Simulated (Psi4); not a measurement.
# Run report: SOF₂, frequency calculation (part 1 of 2)

SOF₂, SMILES O=S(F)F, computed with HF/3ZaPa-NR, RHF (Psi4 1.11).

The run did not end well. The geometry comes from this level: PBE0-D4/def2-TZVP.

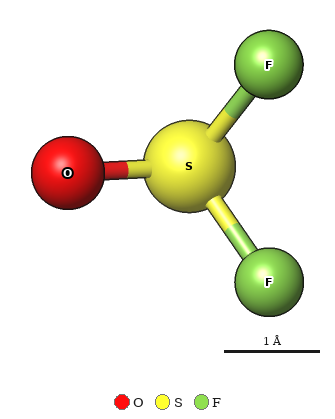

Fig. 1: The input geometry (ball-and-stick view, seen at a tilt). Bond lengths as drawn: F–S 1.59 Å and O–S 1.42 Å.

**Input file (run.py)**
```python
import psi4

psi4.set_memory('1600 MB')
psi4.set_num_threads(1)
psi4.set_output_file('run.log', False)

m = psi4.geometry("""
0 1
O      1.76198064     0.12585576    -1.92336325
S     -0.28591556    -0.80540127    -0.46430571
F     -2.12480805     1.51971775     0.00075589
F      0.64874298    -0.84017224     2.38691307
units au
""")

psi4.set_options({
    'basis': '3ZaPa-NR',
    'rotational_symmetry_number': 1,
})

energy_value, wavefunction = psi4.frequency('hf', return_wfn=True)
print(f'hf energy: {energy_value:.10f} Eh')
print('wavenumbers / cm^-1:', wavefunction.frequencies().np.round(1))
for k, v in sorted(psi4.core.scalar_variables().items()):
    print(f'{k:45s} {v:18.10f}')
```

Run as:
```bash
python run.py
```

**The program's output**
```
[-0.02646704 -0.04060859 -0.00943624]
 [-0.02173123  0.02610144  0.00415075]
 [ 0.0110468  -0.00177354  0.03234438]]

    h
    h
    h

    -----------------------------------------------------------------------

    Memory:     1.5 GiB
    Threads:    1
                ecpint, einsums, f̶o̶r̶t̶e̶, gauxc, gcp, g̶d̶m̶a̶, geometric, g̶p̶u̶_̶d̶f̶c̶c̶,
                i̶n̶t̶e̶g̶r̶a̶t̶o̶r̶x̶x̶, i̶p̶i̶, libefp, m̶d̶i̶, m̶p̶2̶d̶, m̶r̶c̶c̶, ooo,
                o̶p̶e̶n̶f̶e̶r̶m̶i̶o̶n̶p̶s̶i̶4̶, pcmsolver, p̶s̶i̶4̶f̶o̶c̶k̶c̶i̶, p̶s̶i̶x̶a̶s̶,
                p̶y̶e̶i̶n̶s̶u̶m̶s̶, r̶e̶s̶p̶, s̶i̶m̶i̶n̶t̶, s̶n̶s̶m̶p̶2̶,
                v̶2̶r̶d̶m̶_̶c̶a̶s̶s̶c̶f̶

gradient() will perform analytic gradient computation.

   => Loading Basis Set <=

    Name: 3ZAPA-NR
    Role: ORBITAL
    Keyword: BASIS

         ---------------------------------------------------------
                                   SCF
                              RHF Reference
                        1 Threads,   1525 MiB Core
         ---------------------------------------------------------

  ==> Geometry <==

    Molecular point group: c1
    Full point group: C1

    Geometry (in Bohr), charge = 0, multiplicity = 1:

       Center              X                  Y                   Z               Mass
    ------------   -----------------  -----------------  -----------------  -----------------
         O            1.866692889290     0.251804310657    -1.920490544578    15.994914619570
         S           -0.181203310710    -0.679452719343    -0.461433004578    31.972071174400
         F           -2.020095800710     1.645666300657     0.003628595422    18.998403162730
         F            0.753455229290    -0.714223689343     2.389785775422    18.998403162730

  Running in c1 symmetry.

  Rotational constants: A =      0.28509  B =      0.27837  C =      0.16483 [cm^-1]
  Rotational constants: A =   8546.79327  B =   8345.33366  C =   4941.51750 [MHz]
  Nuclear repulsion =  193.929517276310037

  Charge       = 0
  Multiplicity = 1
  Electrons    = 42
  Nalpha       = 21
  Nbeta        = 21

  ==> Algorithm <==

  SCF Algorithm Type is DF.
  DIIS enabled.
  MOM disabled.
  Fractional occupation disabled.
  Guess Type is SAD.
  Energy threshold   = 1.00e-08
  Density threshold  = 1.00e-08
  Integral threshold = 1.00e-12

  ==> Primary Basis <==

  Basis Set: 3ZAPA-NR
    Blend: 3ZAPA-NR
    Number of shells: 55
    Number of basis functions: 165
    Number of Cartesian functions: 190
    Spherical Harmonics?: true
    Max angular momentum: 3

   => Loading Basis Set <=

    Name: (3ZAPA-NR AUX)
    Role: JKFIT
    Keyword: DF_BASIS_SCF

  ==> Integral Setup <==

  DFHelper Memory: AOs need 0.133 GiB; user supplied 1.118 GiB.
  SCF_SUBTYPE=INCORE selected. In-core MEM_DF algorithm will be used.
  Using in-core AOs.

  ==> MemDFJK: Density-Fitted J/K Matrices <==

    J tasked:                   Yes
    K tasked:                   Yes
    wK tasked:                   No
    Memory [MiB]:              1144
    Algorithm:                 Core
    Schwarz Cutoff:           1E-12
    Mask sparsity (%):       0.0220
    Fitting Condition:        1E-10

   => Auxiliary Basis Set <=

  Basis Set: (3ZAPA-NR AUX)
    Blend: AUG-CC-PVQZ-JKFIT
    Number of shells: 148
    Number of basis functions: 610
    Number of Cartesian functions: 841
    Spherical Harmonics?: true
    Max angular momentum: 5

  Minimum eigenvalue in the overlap matrix is 1.9482945057E-04.
  Reciprocal condition number of the overlap matrix is 2.4631664823E-05.
    Using symmetric orthogonalization.

  ==> Pre-Iterations <==

  SCF Guess: Superposition of Atomic Densities via on-the-fly atomic UHF (no occupation information).

   -------------------------
    Irrep   Nso     Nmo
   -------------------------
     A        165     165
   -------------------------
    Total     165     165
   -------------------------

  ==> Iterations <==

                           Total Energy        Delta E     RMS |[F,P]|

   @DF-RHF iter SAD:  -671.10764819268036   -6.71108e+02   0.00000e+00
   @DF-RHF iter   1:  -671.24421506645217   -1.36567e-01   3.84721e-03 DIIS/ADIIS
   @DF-RHF iter   2:  -671.31796220399644   -7.37471e-02   2.89891e-03 DIIS/ADIIS
   @DF-RHF iter   3:  -671.39170296028010   -7.37408e-02   3.18924e-04 DIIS/ADIIS
   @DF-RHF iter   4:  -671.39285487565485   -1.15192e-03   1.27267e-04 DIIS/ADIIS
   @DF-RHF iter   5:  -671.39304382858813   -1.88953e-04   3.53665e-05 DIIS
   @DF-RHF iter   6:  -671.39306339807911   -1.95695e-05   9.85907e-06 DIIS
   @DF-RHF iter   7:  -671.39306701547844   -3.61740e-06   3.25435e-06 DIIS
   @DF-RHF iter   8:  -671.39306744285182   -4.27373e-07   7.85061e-07 DIIS
   @DF-RHF iter   9:  -671.39306746849036   -2.56385e-08   1.45321e-07 DIIS
   @DF-RHF iter  10:  -671.39306746944953   -9.59176e-10   5.08013e-08 DIIS
   @DF-RHF iter  11:  -671.39306746958027   -1.30740e-10   1.68970e-08 DIIS
   @DF-RHF iter  12:  -671.39306746959483   -1.45519e-11   5.14217e-09 DIIS
  Energy and wave function converged.

  ==> Post-Iterations <==

    Orbital Energies [Eh]
    ---------------------

    Doubly Occupied:

       1A    -92.231389     2A    -26.364969     3A    -26.364948
       4A    -20.608709     5A     -9.204955     6A     -6.887002
       7A     -6.886621     8A     -6.883304     9A     -1.712258
      10A     -1.654741    11A     -1.455110    12A     -0.982285
      13A     -0.821080    14A     -0.795376    15A     -0.771709
      16A     -0.722772    17A     -0.708621    18A     -0.688426
      19A     -0.608521    20A     -0.562831    21A     -0.499749

    Virtual:

      22A      0.067729    23A      0.071253    24A      0.078778
      25A      0.090276    26A      0.130392    27A      0.166719
      28A      0.187336    29A      0.202881    30A      0.203237
      31A      0.205625    32A      0.241390    33A      0.252687
      34A      0.294077    35A      0.294674    36A      0.304038
      37A      0.314198    38A      0.328559    39A      0.371500
      40A      0.381398    41A      0.396472    42A      0.402338
      43A      0.441545    44A      0.468958    45A      0.490303
      46A      0.617086    47A      0.648316    48A      0.651913
      49A      0.671128    50A      0.682758    51A      0.732526
      52A      0.776069    53A      0.798712    54A      0.824669
      55A      0.840007    56A      0.874680    57A      0.878510
      58A      0.907096    59A      0.908260    60A      0.951940
      61A      0.968736    62A      1.056633    63A      1.058657
      64A      1.073520    65A      1.073563    66A      1.113782
      67A      1.159778    68A      1.185090    69A      1.204473
      70A      1.274378    71A      1.287702    72A      1.336265
      73A      1.410520    74A      1.459534    75A      1.544820
      76A      1.558116    77A      1.571891    78A      1.597298
      79A      1.748939    80A      1.760075    81A      1.859526
      82A      1.933042    83A      1.997750    84A      2.003420
      85A      2.048850    86A      2.149185    87A      2.159862
      88A      2.266638    89A      2.305436    90A      2.315265
      91A      2.365775    92A      2.452248    93A      2.555201
      94A      2.601938    95A      2.654579    96A      2.741552
      97A      2.787409    98A      2.850249    99A      2.851445
     100A      2.870208   101A      2.944259   102A      2.985517
     103A      3.009415   104A      3.057812   105A      3.119183
     106A      3.162135   107A      3.205382   108A      3.227939
     109A      3.314937   110A      3.784460   111A      3.866359
     112A      4.626774   113A      4.631386   114A      5.000437
     115A      5.380081   116A      5.393529   117A      5.482979
     118A      5.524771   119A      5.630099   120A      5.745563
     121A      5.809870   122A      5.863146   123A      5.869865
     124A      5.923865   125A      6.059729   126A      6.063663
     127A      6.172843   128A      6.507888   129A      6.887605
     130A      6.963219   131A      7.123201   132A      7.126669
     133A      7.390447   134A      7.421521   135A      7.513677
     136A      7.529083   137A      7.539857   138A      7.542650
     139A      7.545522   140A      7.549740   141A      7.572486
     142A      7.592758   143A      7.605575   144A      7.675685
     145A      7.731537   146A      7.733222   147A      7.773026
     148A      7.825762   149A      7.846180   150A      8.206364
     151A      8.327147   152A      8.528503   153A      9.550883
     154A      9.561965   155A      9.571468   156A      9.585363
     157A      9.612149   158A      9.706605   159A      9.709268
     160A      9.816086   161A     10.005084   162A     10.095082
     163A     11.654937   164A     14.107122   165A     14.129611

    Final Occupation by Irrep:
              A
    DOCC [    21 ]
    NA   [    21 ]
    NB   [    21 ]

  @DF-RHF Final Energy:  -671.39306746959483

   => Energetics <=

    Nuclear Repulsion Energy =            193.9295172763100368
    One-Electron Energy =               -1315.8144172083100329
    Two-Electron Energy =                 450.4918324624052275
    Total Energy =                       -671.3930674695948255

Computation Completed

Properties will be evaluated at   0.000000,   0.000000,   0.000000 [a0]

Properties computed using the SCF density matrix

 Multipole Moments:

 ------------------------------------------------------------------------------------
     Multipole            Electronic (a.u.)      Nuclear  (a.u.)        Total (a.u.)
 ------------------------------------------------------------------------------------

 L = 1.  Multiply by 2.5417464519 to convert [e a0] to [Debye]
 Dipole X            :         -1.1729330            0.6345250           -0.5384080
 Dipole Y            :         -0.1168340           -0.4738255           -0.5906595
 Dipole Z            :          1.2475586           -1.2061231            0.0414355
 Magnitude           :                                                    0.8002992

 ------------------------------------------------------------------------------------

	total time  =          2 seconds =       0.03 minutes

         ------------------------------------------------------------
                                   SCF GRAD
         ------------------------------------------------------------

  ==> Geometry <==

    Molecular point group: c1
    Full point group: C1

    Geometry (in Bohr), charge = 0, multiplicity = 1:

       Center              X                  Y                   Z               Mass
    ------------   -----------------  -----------------  -----------------  -----------------
         O            1.866692889290     0.251804310657    -1.920490544578    15.994914619570
         S           -0.181203310710    -0.679452719343    -0.461433004578    31.972071174400
         F           -2.020095800710     1.645666300657     0.003628595422    18.998403162730
         F            0.753455229290    -0.714223689343     2.389785775422    18.998403162730

  Nuclear repulsion =  193.929517276310037

  ==> Basis Set <==

  Basis Set: 3ZAPA-NR
    Blend: 3ZAPA-NR
    Number of shells: 55
    Number of basis functions: 165
    Number of Cartesian functions: 190
    Spherical Harmonics?: true
    Max angular momentum: 3

  ==> DFJKGrad: Density-Fitted SCF Gradients <==
```

Time and hardware: the Psi4 run behind this (4 atoms in its input) lasted 5.7 s of wall time on one thread of Intel Xeon 6975P-C (Granite Rapids). The host was shared with other jobs, which can slow a run.
